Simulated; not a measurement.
```sh
dft run in.yaml --threads 2 --pin off --events-out ev --progress --plain --max-ram 4352MiB
```

```yaml
crystal:
  periodic: [false, false, false]
  atoms:
    - {symbol: Si, position_ang: [0.701138, -2.730566, 0.772346]}
    - {symbol: C, position_ang: [0.318162, -1.187864, 0.339898]}
    - {symbol: Si, position_ang: [0.010518, 0.486622, -0.097353]}
    - {symbol: Cl, position_ang: [-1.977919, 0.897899, -0.773642]}
    - {symbol: H, position_ang: [0.807394, 1.035517, -1.241470]}
    - {symbol: H, position_ang: [0.140709, 1.498392, 1.000221]}
basis:
  gaussian: {orbitals: "def2-TZVPPD.json"}
total_charge: -1
hamiltonian: {xc: pbe, dispersion: d4}
```

Describe the molecule in this file.

The species is CH2ClSi2(-). The point group is Cs. Coordination: 1 C linear; 1 Si tetrahedral.

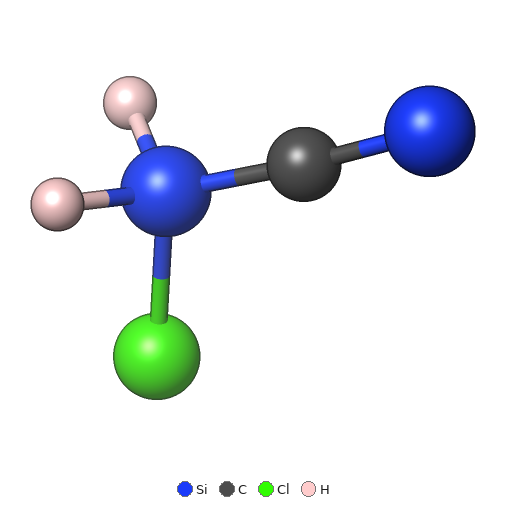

Cost: a run of the PBE-D4/def2-TZVPPD calculation behind this (6 atoms in its input) took 3.6 s of wall time on 2 threads of Arm Neoverse V2. The host was shared, so the time is rough. The program was a development build.
